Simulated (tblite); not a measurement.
## Geometry relaxation, with input and output: CH5ClOSi

System: CH5ClOSi, SMILES O[SiH2]CCl.
Method: GFN2-xTB geometry optimisation, gas phase (tblite 0.8.0).

It belongs to a series of runs on one base structure; here: H on Si replaced by CH2Cl.

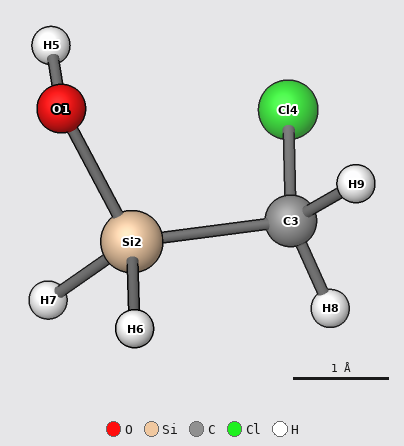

**Figure 1.** The structure as given in the input (ball-and-stick view, seen at a tilt; atoms are numbered from 1 in the order of the input).

Input:
```
{"job": {"kind": "relax", "xc": "GFN2-xTB", "basis": "xTB"}, "charge": 0, "multiplicity": 1}
O      1.743900     0.714100     0.151500
Si     0.609300    -0.506000     0.089800
C     -1.057800     0.026200    -0.436000
Cl    -1.633100     1.353200     0.612400
H      1.523800     1.448000     0.761600
H      1.119000    -1.559100    -0.819700
H      0.556400    -1.102600     1.452400
H     -1.790600    -0.777400    -0.374800
H     -1.057300     0.409600    -1.462300
```

The first line tells a small driver script what to run in tblite; the rest is the geometry in Å.

Machine: 1 CPU thread, shared host.

Command:
```bash
OMP_NUM_THREADS=1 python <driver script> task.json out
```

Log:
```
step      E/eV     max force
  0    -410.09103    3.123
  1    -410.22414    0.823
  2    -410.24161    0.373
  3    -410.25038    0.282
  4    -410.25745    0.318
  5    -410.26546    0.264
  6    -410.27079    0.230
  7    -410.27416    0.178
  8    -410.27682    0.164
  9    -410.27985    0.188
 10    -410.28309    0.173
 11    -410.28544    0.162
 12    -410.28651    0.081
 13    -410.28707    0.059
 14    -410.28763    0.066
 15    -410.28823    0.098
 16    -410.28872    0.074
 17    -410.28905    0.048
 18    -410.28932    0.049
 19    -410.28961    0.066
 20    -410.28994    0.069
 21    -410.29029    0.054
 22    -410.29063    0.059
 23    -410.29096    0.061
 24    -410.29120    0.050
 25    -410.29137    0.043
 26    -410.29149    0.038
 27    -410.29163    0.046
 28    -410.29180    0.057
 29    -410.29195    0.041
 30    -410.29204    0.029
 31    -410.29212    0.028
 32    -410.29225    0.053
 33    -410.29246    0.073
 34    -410.29267    0.058
 35    -410.29278    0.021
 36    -410.29282    0.019
 37    -410.29285    0.018
 38    -410.29289    0.027
 39    -410.29294    0.024
 40    -410.29298    0.013
 41    -410.29300    0.017
 42    -410.29301    0.008
```

Trajectory as extended XYZ (Å, eV, eV/Å), 12 of the 43 frames kept, from step=0 to step=42:
```
9
Properties=species:S:1:pos:R:3:forces:R:3 step=0 energy=-410.09103
O     1.7439    0.7141    0.1515   -1.2690  -0.1810   0.4630
Si    0.6093   -0.5060    0.0898    2.8800  -0.5870   1.0550
C    -1.0578    0.0262   -0.4360   -1.4460   0.5280  -0.8130
Cl   -1.6331    1.3532    0.6124   -0.0880   0.0510   0.0230
H     1.5238    1.4480    0.7616    0.3140  -0.6370  -0.6820
H     1.1190   -1.5591   -0.8197   -0.0790   0.4930   0.0870
H     0.5564   -1.1026    1.4524   -0.1440   0.2110  -0.3110
H    -1.7906   -0.7774   -0.3748   -0.0110   0.1280   0.0000
H    -1.0573    0.4096   -1.4623   -0.1550  -0.0070   0.1780
9
Properties=species:S:1:pos:R:3:forces:R:3 step=4 energy=-410.25745
O     1.7064    0.7020    0.1556    0.0600  -0.0060  -0.0410
Si    0.6752   -0.5412    0.1273   -0.2630   0.0160  -0.0260
C    -1.0645    0.0311   -0.4461    0.0060  -0.0450  -0.0300
Cl   -1.6412    1.3566    0.6114    0.0150  -0.0550  -0.0540
H     1.5360    1.4399    0.7392    0.0330   0.0440  -0.0910
H     1.1294   -1.5315   -0.8269    0.2050   0.0460  -0.1690
H     0.5456   -1.0992    1.4567   -0.0770  -0.1140   0.2870
H    -1.8006   -0.7697   -0.3758    0.0380   0.1240  -0.0090
H    -1.0728    0.4181   -1.4666   -0.0170  -0.0110   0.1310
9
Properties=species:S:1:pos:R:3:forces:R:3 step=8 energy=-410.27682
O     1.6962    0.6856    0.1491    0.0090  -0.0740   0.0360
Si    0.6633   -0.5620    0.1454    0.0180  -0.0160   0.0240
C    -1.0608    0.0279   -0.4447   -0.0640   0.0040   0.0530
Cl   -1.6426    1.3515    0.6045    0.0110   0.0600   0.0760
H     1.5477    1.4463    0.7096    0.0010  -0.0120  -0.0930
H     1.1724   -1.4988   -0.8540    0.0380   0.1290   0.0930
H     0.5251   -1.1143    1.4990   -0.0320   0.0180  -0.1390
H    -1.8077   -0.7540   -0.3779   -0.0830  -0.1030  -0.0020
H    -1.0801    0.4236   -1.4563    0.1020  -0.0050  -0.0460
9
Properties=species:S:1:pos:R:3:forces:R:3 step=11 energy=-410.28544
O     1.6984    0.6644    0.1525    0.0340  -0.0010   0.0150
Si    0.6494   -0.5658    0.1527    0.0280  -0.0300   0.0100
C    -1.0772    0.0273   -0.4371    0.1240  -0.1040  -0.0030
Cl   -1.6384    1.3564    0.6130   -0.0380   0.0320   0.0430
H     1.5528    1.4485    0.6771   -0.0120   0.0430  -0.0330
H     1.2047   -1.4626   -0.8533   -0.0190   0.0230   0.0550
H     0.5081   -1.1226    1.5009   -0.0420  -0.0040  -0.0970
H    -1.8224   -0.7613   -0.3796   -0.0520   0.0560  -0.0150
H    -1.0618    0.4217   -1.4514   -0.0230  -0.0150   0.0260
9
Properties=species:S:1:pos:R:3:forces:R:3 step=15 energy=-410.28823
O     1.7047    0.6597    0.1571    0.0160   0.0150   0.0230
Si    0.6519   -0.5669    0.1552    0.0360   0.0160  -0.0010
C    -1.0717    0.0195   -0.4333   -0.0680   0.0690   0.0120
Cl   -1.6398    1.3559    0.6176    0.0230  -0.0390  -0.0090
H     1.5522    1.4562    0.6609   -0.0130   0.0320  -0.0270
H     1.2136   -1.4534   -0.8487    0.0150  -0.0510  -0.0190
H     0.4951   -1.1293    1.4926   -0.0270  -0.0380   0.0200
H    -1.8327   -0.7538   -0.3819    0.0080  -0.0100   0.0140
H    -1.0597    0.4182   -1.4449    0.0100   0.0060  -0.0120
9
Properties=species:S:1:pos:R:3:forces:R:3 step=19 energy=-410.28961
O     1.7121    0.6595    0.1653   -0.0260  -0.0160   0.0170
Si    0.6564   -0.5658    0.1554   -0.0320  -0.0180  -0.0050
C    -1.0743    0.0222   -0.4303    0.0540  -0.0300  -0.0240
Cl   -1.6377    1.3520    0.6222    0.0000   0.0320   0.0260
H     1.5482    1.4688    0.6449   -0.0180   0.0160  -0.0210
H     1.2206   -1.4571   -0.8471   -0.0090   0.0000   0.0160
H     0.4820   -1.1406    1.4881    0.0040  -0.0030  -0.0140
H    -1.8367   -0.7509   -0.3804    0.0400  -0.0050   0.0100
H    -1.0570    0.4180   -1.4432   -0.0140   0.0240  -0.0040
9
Properties=species:S:1:pos:R:3:forces:R:3 step=23 energy=-410.29096
O     1.7109    0.6564    0.1799    0.0030  -0.0110  -0.0010
Si    0.6568   -0.5697    0.1553    0.0080   0.0130   0.0100
C    -1.0676    0.0248   -0.4327   -0.0180   0.0380   0.0260
Cl   -1.6324    1.3529    0.6312    0.0340  -0.0360  -0.0360
H     1.5370    1.4856    0.6214   -0.0390  -0.0280  -0.0170
H     1.2244   -1.4648   -0.8424   -0.0070   0.0150   0.0120
H     0.4701   -1.1543    1.4817    0.0100  -0.0010   0.0020
H    -1.8265   -0.7509   -0.3754    0.0180   0.0080  -0.0200
H    -1.0589    0.4261   -1.4441   -0.0090   0.0010   0.0250
9
Properties=species:S:1:pos:R:3:forces:R:3 step=27 energy=-410.29163
O     1.7123    0.6525    0.1870    0.0170  -0.0060  -0.0110
Si    0.6566   -0.5709    0.1575    0.0030  -0.0060   0.0020
C    -1.0652    0.0289   -0.4308    0.0210  -0.0330  -0.0180
Cl   -1.6246    1.3511    0.6330   -0.0070   0.0340   0.0300
H     1.5230    1.4898    0.6045   -0.0340   0.0080   0.0050
H     1.2266   -1.4644   -0.8382   -0.0020  -0.0070  -0.0120
H     0.4651   -1.1619    1.4795    0.0080   0.0020   0.0180
H    -1.8199   -0.7502   -0.3767   -0.0180   0.0010  -0.0060
H    -1.0602    0.4311   -1.4410    0.0110   0.0070  -0.0090
9
Properties=species:S:1:pos:R:3:forces:R:3 step=31 energy=-410.29212
O     1.7151    0.6515    0.1898   -0.0260  -0.0020   0.0080
Si    0.6593   -0.5731    0.1596    0.0000  -0.0110  -0.0080
C    -1.0613    0.0290   -0.4317   -0.0110   0.0170   0.0130
Cl   -1.6189    1.3538    0.6372    0.0100  -0.0230  -0.0090
H     1.5049    1.4902    0.5956   -0.0060   0.0040  -0.0040
H     1.2251   -1.4673   -0.8381    0.0030  -0.0080  -0.0060
H     0.4663   -1.1650    1.4823    0.0110   0.0130  -0.0050
H    -1.8178   -0.7491   -0.3795   -0.0090   0.0170   0.0040
H    -1.0591    0.4360   -1.4404    0.0270  -0.0060   0.0060
9
Properties=species:S:1:pos:R:3:forces:R:3 step=34 energy=-410.29267
O     1.7104    0.6499    0.1956   -0.0200   0.0220   0.0010
Si    0.6603   -0.5794    0.1587    0.0250  -0.0110   0.0170
C    -1.0568    0.0292   -0.4308   -0.0370   0.0380   0.0230
Cl   -1.6110    1.3531    0.6426    0.0220  -0.0220  -0.0200
H     1.4816    1.4925    0.5839    0.0070  -0.0100  -0.0090
H     1.2252   -1.4732   -0.8409   -0.0020  -0.0010   0.0060
H     0.4716   -1.1640    1.4848    0.0030  -0.0090  -0.0070
H    -1.8201   -0.7414   -0.3814   -0.0090  -0.0110  -0.0070
H    -1.0476    0.4394   -1.4377    0.0110   0.0030  -0.0040
9
Properties=species:S:1:pos:R:3:forces:R:3 step=38 energy=-410.29289
O     1.7077    0.6499    0.1994   -0.0050   0.0000  -0.0110
Si    0.6615   -0.5825    0.1605   -0.0150   0.0050  -0.0030
C    -1.0565    0.0309   -0.4288    0.0150  -0.0200  -0.0090
Cl   -1.6043    1.3524    0.6453    0.0010   0.0110   0.0070
H     1.4710    1.4965    0.5727    0.0000   0.0120   0.0060
H     1.2272   -1.4748   -0.8397   -0.0020  -0.0010   0.0050
H     0.4705   -1.1693    1.4846    0.0050  -0.0110   0.0040
H    -1.8212   -0.7392   -0.3834   -0.0010   0.0060  -0.0050
H    -1.0423    0.4422   -1.4357    0.0020  -0.0010   0.0060
9
Properties=species:S:1:pos:R:3:forces:R:3 step=42 energy=-410.29301
O     1.7029    0.6523    0.1971    0.0010   0.0000  -0.0030
Si    0.6609   -0.5838    0.1618    0.0010  -0.0020   0.0020
C    -1.0555    0.0294   -0.4286   -0.0030   0.0070   0.0010
Cl   -1.5996    1.3534    0.6462   -0.0010  -0.0040  -0.0010
H     1.4660    1.4987    0.5714   -0.0010  -0.0020   0.0010
H     1.2259   -1.4768   -0.8383    0.0020   0.0010   0.0030
H     0.4743   -1.1732    1.4857    0.0020  -0.0030  -0.0010
H    -1.8236   -0.7372   -0.3865    0.0000   0.0030   0.0030
H    -1.0377    0.4432   -1.4341    0.0000  -0.0010  -0.0050
```

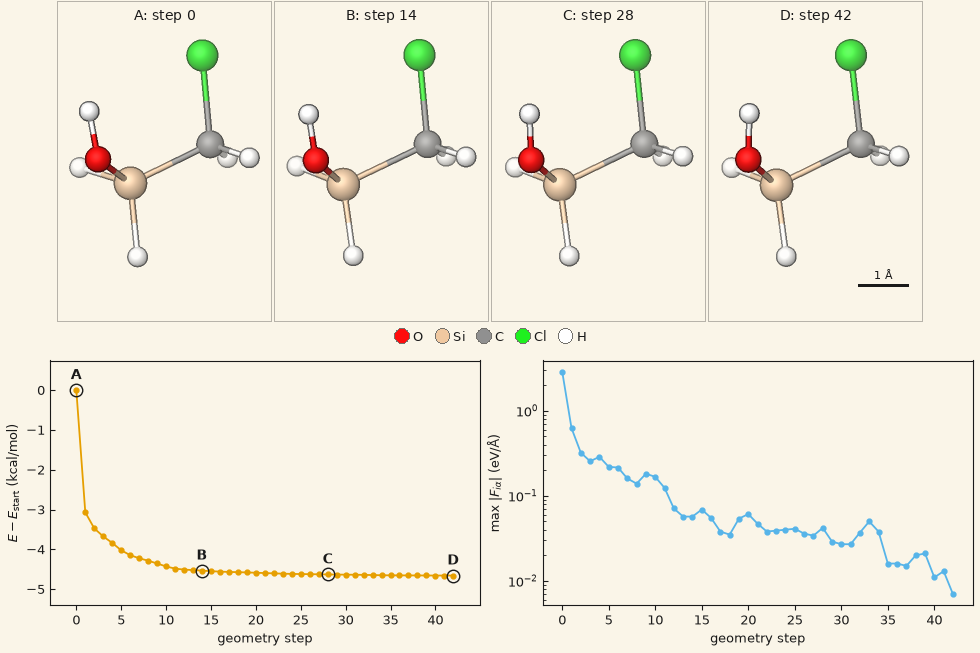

**Figure 2.** Frames of the relaxation (ball-and-stick view, seen at a tilt) above the curves, on which the letters mark them (steps are counted from 0).

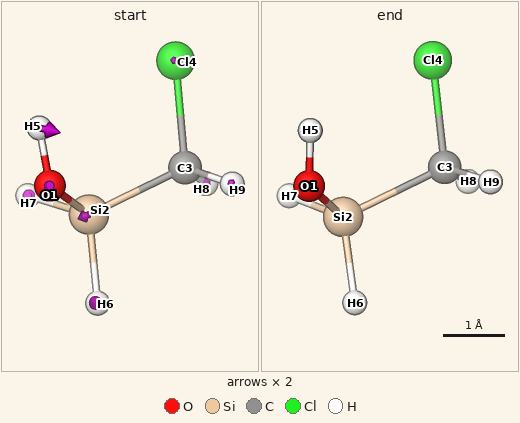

**Figure 3.** Before (left) and after (right) the relaxation, at one scale (ball-and-stick view, seen at a tilt). The pink arrows give the displacements, magnified 2 times. H5 moves most after the best rigid fit: 0.20 Å. Largest moves by element: H 0.20 Å, Si 0.12 Å, O 0.09 Å, Cl 0.05 Å, C 0.01 Å. Distances before and after: Si2–C3 1.827 → 1.916 Å, O1–Si2 1.667 → 1.617 Å, Si2–H7 1.488 → 1.461 Å, Si2–H6 1.482 → 1.455 Å. Among the angles that change: H6–Si2–H7 106.8° → 115.1°, Si2–O1–H5 114.7° → 121.7°, O1–Si2–H7 106.5° → 111.8°. Over 42 geometry steps the energy falls by 4.66 kcal/mol. Largest force component: 2.9 eV/Å at the start, 0.007 eV/Å at the end. (Atoms are counted from 1 in the order of the input.)

Summary:

```json
{"quantity": "outcome", "value": "converged"}
{"quantity": "total energy", "value": "−410.2930 eV"}
{"quantity": "peak memory", "value": "0.18 GiB"}
```

The GFN2-xTB geometry optimisation behind this (9 atoms in its input) took 0.29 s of wall time on one thread of Arm Neoverse N1. The machine was shared with other jobs, which can slow a run.
